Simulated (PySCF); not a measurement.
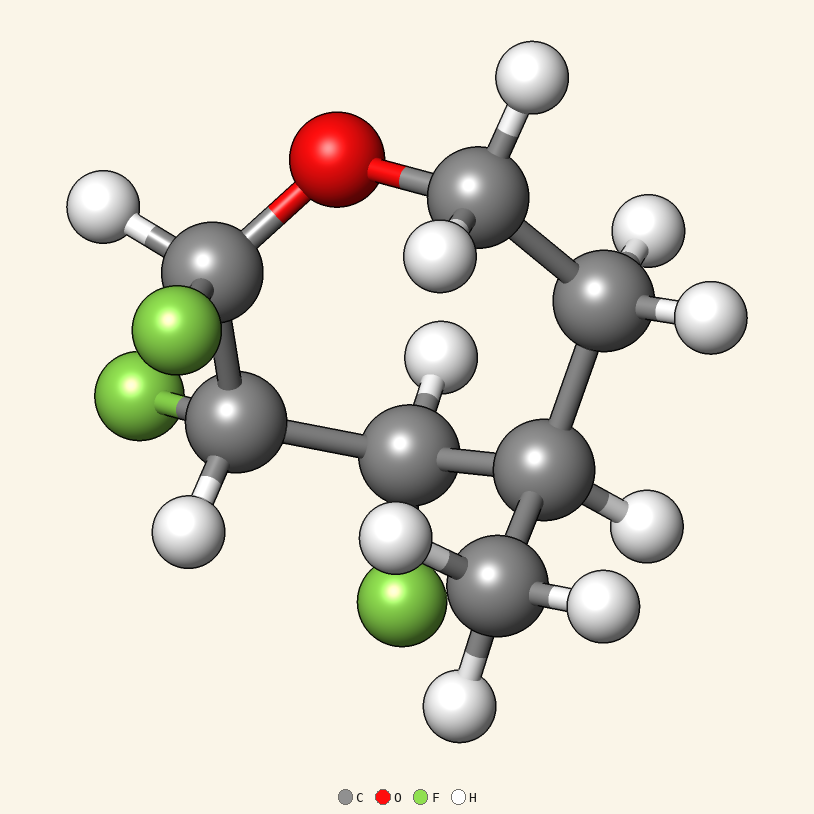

Source: calculation with PySCF.

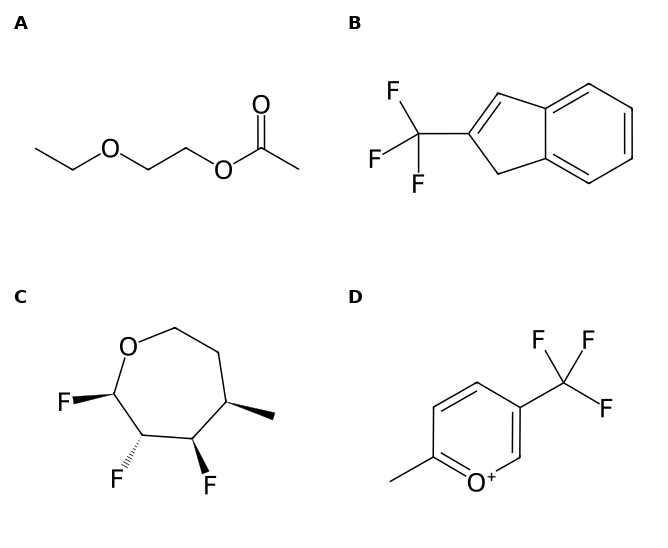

**Which structural formula matches the 3D model?**

C, `C[C@@H]1CCO[C@H](F)[C@@H](F)[C@@H]1F`.

Timing: 4 timed runs behind this (inputs of 17 to 22 atoms) took 9.1 to 21 min of wall time each, on one thread (processor not recorded).
